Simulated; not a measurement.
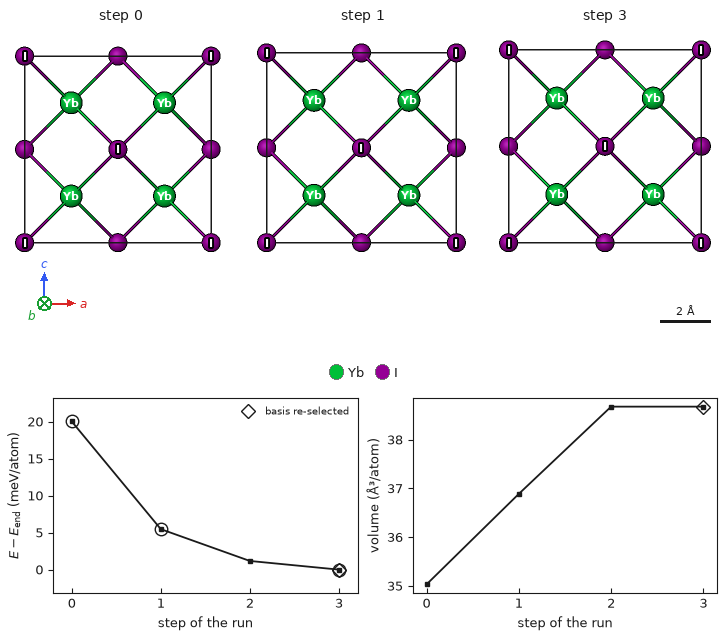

Frames of a relaxation of crystalline Yb2I (a generated structure, set up in Fm-3m) (coarse preliminary run), marked on the history of the run. Style: ball-and-stick. Shown: the conventional cell (4 times the calculation's cell), along the b axis. Lengths and directions refer to the drawn axes.

Theory: DFT PBE, scalar-relativistic, plane waves, PAW. Set-up: plane-wave cutoff 420 eV; k-point mesh 4 × 4 × 4; occupations gaussian; smearing width 0.1 eV; no spin polarisation; cell and atoms relaxed; force threshold 0.04 eV/Å; at most 70 steps.

Describe the path.

Answer. The energy falls by 20.0 meV per atom in 2 accepted moves (3 points after the start). All forces vanish by symmetry, so only the cell relaxes. The pressure goes from 1.78 to 0.07 GPa. At 1 point the geometry stayed and the basis and grid were re-selected for the new cell (energy shift of 1.2 meV per atom at most each time). No atom moves by more than 0.005 Å relative to the cell. Cell: a = b = c 7.491 → 7.742 Å (+3.4 %). Volume +10.4 %. Near-neighbour distances that change, for instance: I–Yb 3.244 → 3.353 Å. The space group stays Fm-3m (No. 225). From step 0 to 1: volume +5.3 %, energy −14.6 meV per atom. From step 1 to 3: volume +4.9 %, energy −5.5 meV per atom.

Limits of the set-up: 4f states are treated without a Hubbard U.

The PBE cell relaxation behind this (3 atoms in its input) needed 5.3 s (wall time) on one thread of Intel Xeon 6975P-C (Granite Rapids), with a peak memory of 0.43 GiB. The command was `dft run input.yaml --threads 1 --pin off --max-ram 2048MiB --backend cpu --events-out ev --progress --plain --runs-dir out`. The host was shared, so the time is rough. The program was a development build.
